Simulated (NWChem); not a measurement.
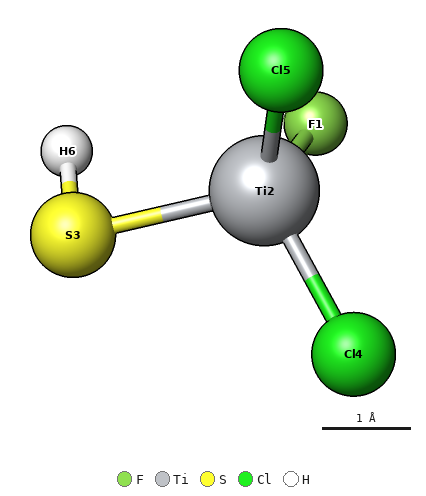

*The structure as given in the input (ball-and-stick view, seen at a tilt; atoms are numbered from 1 in the order of the input). Sticks mark near contacts.*

Bond lengths as drawn: Cl–Ti 2.17 to 2.18 Å, F–Ti 1.74 Å, H–S 1.35 Å and S–Ti 2.26 Å.

# TiHSCl2F: energy and gradient calculation

The run: energy and gradient calculation of TiHSCl2F. Method and program: TPSS/pcseg-1, RKS (NWChem 7.3.0).

The geometry comes from this level: PBE0-D4/def2-TZVP.

## Input
```
start cl2fhsti
memory total 2200 mb
charge 0

geometry units angstrom noautosym nocenter noautoz
  F     -1.566400     0.055900     0.865000
  Ti    -0.316800     0.049600    -0.339800
  S      1.590100    -0.640700     0.660700
  Cl    -0.711500    -1.332400    -1.966300
  Cl    -0.049400     2.063200    -1.122300
  H      1.096200    -0.259700     1.856500
end

basis spherical bse
  * library pcseg-1
end

dft
  xc xtpss03 ctpss03
  grid fine
  convergence energy 1e-08
  maxiter 100
  mulliken
  noprint "final vectors analysis"
end

task dft gradient
```

Launch command:
```bash
nwchem cl2fhsti.nw > cl2fhsti.out
```

## Output
```
Northwest Computational Chemistry Package (NWChem) 7.3.0
             --------------------------------------------------------

           Job information
           ---------------

    nwchem branch   = 7.3.0
    use scalapack   = T
    input           = cl2fhsti.nw
    prefix          = cl2fhsti.
    data base       = ./cl2fhsti.db
    status          = startup
    nproc           =        1

           Memory information
           ------------------

    heap     =     72089598 doubles =      550.0 Mbytes
    stack    =     72089595 doubles =      550.0 Mbytes
    global   =    144179200 doubles =     1100.0 Mbytes (distinct from heap & stack)
    total    =    288358393 doubles =     2200.0 Mbytes
    verify   = yes
    hardfail = no

           Directory information
           ---------------------

  0 permanent = .
  0 scratch   = .

                                NWChem Input Module
                                -------------------

 Scaling coordinates for geometry "geometry" by  1.889725989
 (inverse scale =  0.529177249)

                             Geometry "geometry" -> ""
                             -------------------------

 Output coordinates in angstroms (scale by  1.889725989 to convert to a.u.)

  No.       Tag          Charge          X              Y              Z
 ---- ---------------- ---------- -------------- -------------- --------------
    1 F                    9.0000    -1.56640000     0.05590000     0.86500000
    2 Ti                  22.0000    -0.31680000     0.04960000    -0.33980000
    3 S                   16.0000     1.59010000    -0.64070000     0.66070000
    4 Cl                  17.0000    -0.71150000    -1.33240000    -1.96630000
    5 Cl                  17.0000    -0.04940000     2.06320000    -1.12230000
    6 H                    1.0000     1.09620000    -0.25970000     1.85650000

      Atomic Mass
      -----------

      F                 18.998400
      Ti                45.948000
      S                 31.972070
      Cl                34.968850
      H                  1.007825

 Effective nuclear repulsion energy (a.u.)     538.1274958700

            Nuclear Dipole moment (a.u.)
            ----------------------------
        X                 Y               Z
 ---------------- ---------------- ----------------
   -14.1062375870     6.6272690420   -75.1527018124

            XYZ format geometry
            -------------------
     6
 geometry
 F                    -1.56640000     0.05590000     0.86500000
 Ti                   -0.31680000     0.04960000    -0.33980000
 S                     1.59010000    -0.64070000     0.66070000
 Cl                   -0.71150000    -1.33240000    -1.96630000
 Cl                   -0.04940000     2.06320000    -1.12230000
 H                     1.09620000    -0.25970000     1.85650000

 ==============================================================================
                                internuclear distances
 ------------------------------------------------------------------------------
       center one      |      center two      | atomic units |  angstroms
 ------------------------------------------------------------------------------
    2 Ti               |   1 F                |     3.28023  |     1.73582
    3 S                |   2 Ti               |     4.27336  |     2.26137
    4 Cl               |   2 Ti               |     4.10171  |     2.17053
    5 Cl               |   2 Ti               |     4.11353  |     2.17679
    6 H                |   3 S                |     2.54870  |     1.34872
 ------------------------------------------------------------------------------
                         number of included internuclear distances:          5
 ==============================================================================

 ==============================================================================
                                 internuclear angles
 ------------------------------------------------------------------------------
        center 1       |       center 2       |       center 3       |  degrees
 ------------------------------------------------------------------------------
    1 F                |   2 Ti               |   3 S                |   107.52
    1 F                |   2 Ti               |   4 Cl               |   113.05
    1 F                |   2 Ti               |   5 Cl               |   109.55
    3 S                |   2 Ti               |   4 Cl               |   106.89
    3 S                |   2 Ti               |   5 Cl               |   109.74
    4 Cl               |   2 Ti               |   5 Cl               |   110.00
    2 Ti               |   3 S                |   6 H                |    89.84
 ------------------------------------------------------------------------------
                            number of included internuclear angles:          7
 ==============================================================================

 Summary of "ao basis" -> "" (spherical)
 ------------------------------------------------------------------------------
       Tag                 Description            Shells   Functions and Types
 ---------------- ------------------------------  ------  ---------------------
 *                          pcseg-1                   on all atoms

                                 NWChem DFT Module
                                 -----------------

                      Basis "ao basis" -> "ao basis" (spherical)
                      -----
  [basis functions not shown]

 Summary of "ao basis" -> "ao basis" (spherical)
 ------------------------------------------------------------------------------
       Tag                 Description            Shells   Functions and Types
 ---------------- ------------------------------  ------  ---------------------
 F                          pcseg-1                  6       14   3s2p1d
 Ti                         pcseg-1                 11       31   5s3p2d1f
 S                          pcseg-1                  8       18   4s3p1d
 Cl                         pcseg-1                  8       18   4s3p1d
 H                          pcseg-1                  3        5   2s1p

 Summary of "ao basis" -> "ao basis" (spherical)
 ------------------------------------------------------------------------------
       Tag                 Description            Shells   Functions and Types
 ---------------- ------------------------------  ------  ---------------------
 F                          pcseg-1                  6       14   3s2p1d
 Ti                         pcseg-1                 11       31   5s3p2d1f
 S                          pcseg-1                  8       18   4s3p1d
 Cl                         pcseg-1                  8       18   4s3p1d
 H                          pcseg-1                  3        5   2s1p

  Caching 1-el integrals
  itol2e modified to match energy
  convergence criterion.
  tol_rho modified to match energy
  convergence criterion.

            General Information
            -------------------
          SCF calculation type: DFT
          Wavefunction type:  closed shell.
          No. of atoms     :     6
          No. of electrons :    82
           Alpha electrons :    41
            Beta electrons :    41
          Charge           :     0
          Spin multiplicity:     1
          Use of symmetry is: off; symmetry adaption is: off
          Maximum number of iterations: 100
          AO basis - number of functions:   104
                     number of shells:    44
          Convergence on energy requested:  1.00D-08
          Convergence on density requested:  1.00D-05
          Convergence on gradient requested:  5.00D-04

              XC Information
              --------------
                  TPSS metaGGA Exchange Functional  1.000
             TPSS03 metaGGA Correlation Functional  1.000

             Grid Information
             ----------------
          Grid used for XC integration:  fine
          Radial quadrature: Mura-Knowles
          Angular quadrature: Lebedev.
          Tag              B.-S. Rad. Rad. Pts. Rad. Cut. Ang. Pts.
          ---              ---------- --------- --------- ---------
          F                   0.50       70          10.0       590
          Ti                  1.40      140          10.0       974
          S                   1.00      123          11.0       770
          Cl                  1.00      123          12.0       770
          H                   0.35       60          12.0       590
          Grid pruning is: on
          Number of quadrature shells:   639
          Spatial weights used:  Erf1

          Convergence Information
          -----------------------
          Convergence aids based upon iterative change in
          total energy or number of iterations.
          Levelshifting, if invoked, occurs when the
          HOMO/LUMO gap drops below (HL_TOL):  1.00D-02
          DIIS, if invoked, will attempt to extrapolate
          using up to (NFOCK): 10 stored Fock matrices.

                    Damping( 0%)  Levelshifting(0.5)       DIIS
                  --------------- ------------------- ---------------
          dE  on:    start            ASAP                start
          dE off:    2 iters        100 iters           100 iters

      Screening Tolerance Information
      -------------------------------
          Density screening/tol_rho:  1.00D-11
          AO Gaussian exp screening on grid/accAOfunc:  18
          CD Gaussian exp screening on grid/accCDfunc:  20
          XC Gaussian exp screening on grid/accXCfunc:  20
          Schwarz screening/accCoul:  1.00D-09

      Superposition of Atomic Density Guess
      -------------------------------------

 Sum of atomic energies:       -2264.41321350

      Non-variational initial energy
      ------------------------------

 Total energy =   -2264.827508
 1-e energy   =   -4194.826325
 2-e energy   =    1391.871321
 HOMO         =      -0.353666
 LUMO         =      -0.000818

   Time after variat. SCF:      1.4

     ---------------------------------------------
      Total Density - Mulliken Population Analysis
     ---------------------------------------------

    Atom       Charge   Shell Charges
 -----------   ------   -------------------------------------------------------
    1 F    9     9.80   2.00  0.98  1.00  3.71  2.11  0.00
    2 Ti  22    19.65   2.00  2.00  2.00  0.35  0.04  6.00  5.99  0.37  0.45  0.44  0.01
    3 S   16    16.64   2.00  2.00  1.19  0.64  5.99  3.53  1.26  0.03
    4 Cl  17    17.59   2.00  2.00  1.23  0.72  6.00  4.09  1.54  0.01
    5 Cl  17    17.59   2.00  2.00  1.23  0.72  6.00  4.09  1.54  0.01
    6 H    1     0.73   0.58  0.13  0.02
   Time prior to 1st pass:      1.4

 Grid_pts file          = ./cl2fhsti.gridpts.0
 Record size in doubles =  12289        No. of grid_pts per rec  =   3070
 Max. records in memory =    224        Max. recs in file   = *********

           Memory utilization after 1st SCF pass:
           Heap Space remaining (MW):       35.77            35767070
          Stack Space remaining (MW):       72.09            72088884

   convergence    iter        energy       DeltaE   RMS-Dens  Diis-err    time
 ---------------- ----- ----------------- --------- --------- ---------  ------
 d= 0,ls=0.0,diis     1  -2268.1320012521 -2.81D+03  7.04D-02  2.63D+00     5.2
 d= 0,ls=0.0,diis     2  -2248.7178673528  1.94D+01  5.76D-02  8.99D+01     8.8
 d= 0,ls=0.0,diis     3  -2267.4023411348 -1.87D+01  9.82D-03  1.35D+01    12.3
 d= 0,ls=0.0,diis     4  -2267.6236926502 -2.21D-01  9.89D-03  1.24D+01    15.9
 d= 0,ls=0.0,diis     5  -2267.0833722578  5.40D-01  1.05D-02  1.72D+01    19.5
 d= 0,ls=0.0,diis     6  -2267.0064703795  7.69D-02  1.42D-02  1.61D+01    23.0
 d= 0,ls=0.0,diis     7  -2268.4087586233 -1.40D+00  7.41D-03  2.83D+00    26.6
 d= 0,ls=0.0,diis     8  -2268.6861525159 -2.77D-01  4.20D-03  1.31D-01    30.2
  Resetting Diis
 d= 0,ls=0.0,diis     9  -2268.6995856667 -1.34D-02  1.84D-03  2.57D-02    33.7
 d= 0,ls=0.0,diis    10  -2268.7041215177 -4.54D-03  1.55D-03  1.79D-03    37.5
 d= 0,ls=0.0,diis    11  -2268.6998934544  4.23D-03  1.34D-03  2.94D-02    41.2
 d= 0,ls=0.0,diis    12  -2268.7041212467 -4.23D-03  2.91D-04  2.30D-03    45.0
 d= 0,ls=0.0,diis    13  -2268.7043964175 -2.75D-04  6.71D-05  9.45D-05    48.8
 d= 0,ls=0.0,diis    14  -2268.7044076624 -1.12D-05  1.85D-05  4.92D-06    52.5
 d= 0,ls=0.0,diis    15  -2268.7044080902 -4.28D-07  8.39D-06  1.42D-06    56.3
 d= 0,ls=0.0,diis    16  -2268.7044082983 -2.08D-07  1.89D-06  9.42D-08    60.0
 d= 0,ls=0.0,diis    17  -2268.7044083115 -1.32D-08  3.89D-07  3.57D-09    63.8
 d= 0,ls=0.0,diis    18  -2268.7044083120 -5.15D-10  8.56D-08  4.36D-11    67.5

         Total DFT energy =    -2268.704408312005
      One electron energy =    -4197.760229737341
           Coulomb energy =     1526.155448132609
    Exchange-Corr. energy =     -135.227122577243
 Nuclear repulsion energy =      538.127495869970

 Numeric. integr. density =       81.999999126708

     Total iterative time =     66.2s

     ---------------------------------------------
      Total Density - Mulliken Population Analysis
     ---------------------------------------------

    Atom       Charge   Shell Charges
 -----------   ------   -------------------------------------------------------
    1 F    9     9.37   2.00  0.96  1.02  3.39  2.00  0.01
    2 Ti  22    21.37   2.00  2.00  2.01  0.35 -0.04  6.00  6.01  0.53  1.80  0.71  0.01
    3 S   16    16.07   2.00  1.99  1.22  0.64  5.98  3.26  0.92  0.04
    4 Cl  17    17.18   2.00  1.99  1.25  0.73  5.99  3.85  1.36  0.01
    5 Cl  17    17.19   2.00  1.99  1.25  0.73  5.99  3.85  1.37  0.01
    6 H    1     0.83   0.72  0.09  0.02

     -------------------------------------------
      Total Density - Lowdin Population Analysis
     -------------------------------------------

    Atom       Charge   Shell Charges
 -----------   ------   -------------------------------------------------------
    1 F    9     9.13   1.99  0.94  0.83  3.29  2.07  0.01
    2 Ti  22    22.28   2.00  1.99  1.87  0.33  0.12  5.99  5.85  0.94  1.68  1.50  0.02
    3 S   16    15.87   2.00  1.95  0.96  0.64  5.90  2.97  1.39  0.05
    4 Cl  17    16.89   2.00  1.96  1.03  0.73  5.92  3.55  1.70  0.02
    5 Cl  17    16.91   2.00  1.96  1.03  0.73  5.92  3.55  1.71  0.02
    6 H    1     0.92   0.63  0.24  0.06

 center of mass
 --------------
 x =  -0.21366310 y =   0.09174882 z =  -0.94775992

 moments of inertia (a.u.)
 ------------------
        1420.846407573104          16.915769276838        -200.646838807336
          16.915769276838        1153.064820816529          -3.053773061366
        -200.646838807336          -3.053773061366        1331.370620042900

     Multipole analysis of the density
     ---------------------------------

     L   x y z        total         alpha         beta         nuclear
     -   - - -        -----         -----         ----         -------
     0   0 0 0     -0.000000    -41.000000    -41.000000     82.000000

     1   1 0 0      0.153715      7.129976      7.129976    -14.106238
     1   0 1 0     -0.075426     -3.351348     -3.351348      6.627269
     1   0 0 1      0.479775     37.816239     37.816239    -75.152702

     2   2 0 0    -47.102547   -156.741664   -156.741664    266.380782
     2   1 1 0     -0.054923      5.928173      5.928173    -11.911269
     2   1 0 1      1.217936    -59.642200    -59.642200    120.502336
     2   0 2 0    -47.584861   -218.885142   -218.885142    390.185424
     2   0 1 1      0.280766      3.740802      3.740802     -7.200838
     2   0 0 2    -44.559241   -213.055515   -213.055515    381.551790

            General Information
            -------------------
          SCF calculation type: DFT
          Wavefunction type:  closed shell.
          No. of atoms     :     6
          No. of electrons :    82
           Alpha electrons :    41
            Beta electrons :    41
          Charge           :     0
          Spin multiplicity:     1
          Use of symmetry is: off; symmetry adaption is: off
          Maximum number of iterations: 100
          AO basis - number of functions:   104
                     number of shells:    44
          Convergence on energy requested:  1.00D-08
          Convergence on density requested:  1.00D-05
          Convergence on gradient requested:  5.00D-04

              XC Information
              --------------
                  TPSS metaGGA Exchange Functional  1.000
             TPSS03 metaGGA Correlation Functional  1.000

             Grid Information
             ----------------
          Grid used for XC integration:  fine
          Radial quadrature: Mura-Knowles
          Angular quadrature: Lebedev.
          Tag              B.-S. Rad. Rad. Pts. Rad. Cut. Ang. Pts.
          ---              ---------- --------- --------- ---------
          F                   0.50       70          10.0       590
          Ti                  1.40      140          10.0       974
          S                   1.00      123          11.0       770
          Cl                  1.00      123          12.0       770
          H                   0.35       60          12.0       590
          Grid pruning is: on
          Number of quadrature shells:   639
          Spatial weights used:  Erf1

          Convergence Information
          -----------------------
          Convergence aids based upon iterative change in
          total energy or number of iterations.
          Levelshifting, if invoked, occurs when the
          HOMO/LUMO gap drops below (HL_TOL):  1.00D-02
          DIIS, if invoked, will attempt to extrapolate
          using up to (NFOCK): 10 stored Fock matrices.

                    Damping( 0%)  Levelshifting(0.5)       DIIS
                  --------------- ------------------- ---------------
          dE  on:    start            ASAP                start
          dE off:    2 iters        100 iters           100 iters

      Screening Tolerance Information
      -------------------------------
          Density screening/tol_rho:  1.00D-11
          AO Gaussian exp screening on grid/accAOfunc:  18
          CD Gaussian exp screening on grid/accCDfunc:  20
          XC Gaussian exp screening on grid/accXCfunc:  20
          Schwarz screening/accCoul:  1.00D-09

                            NWChem DFT Gradient Module
                            --------------------------

  charge          =   0.00
  wavefunction    = closed shell

                         DFT ENERGY GRADIENTS

    atom               coordinates                        gradient
                 x          y          z           x          y          z
   1 F      -2.960067   0.105636   1.634613    0.009555  -0.000179  -0.009428
   2 Ti     -0.598665   0.093730  -0.642129   -0.002176   0.001176   0.001879
   3 S       3.004853  -1.210747   1.248542   -0.009172   0.004100   0.002714
   4 Cl     -1.344540  -2.517871  -3.715768    0.001389   0.006071   0.007532
   5 Cl     -0.093352   3.898883  -2.120839   -0.001600  -0.009402   0.003876
   6 H       2.071518  -0.490762   3.508276    0.002005  -0.001766  -0.006572

                 ----------------------------------------
                 |  Time  |  1-e(secs)   |  2-e(secs)   |
                 ----------------------------------------
                 |  CPU   |       0.01   |      15.69   |
                 ----------------------------------------
                 |  WALL  |       0.01   |      15.69   |
                 ----------------------------------------

 Task  times  cpu:       87.0s     wall:       87.0s
 Total times  cpu:       87.0s     wall:       87.0s
```

## Key numbers

```tsv
quantity	value
outcome	converged
total energy	−2268.704408 hartree
basis functions	104
largest force	0.690 eV/Å
dipole moment	1.29 D
hardware	1 thread of Intel Xeon @ 2.90GHz (Ice Lake), 16 GiB of memory available, shared host
wall time	88 s
peak memory	0.14 GiB
```
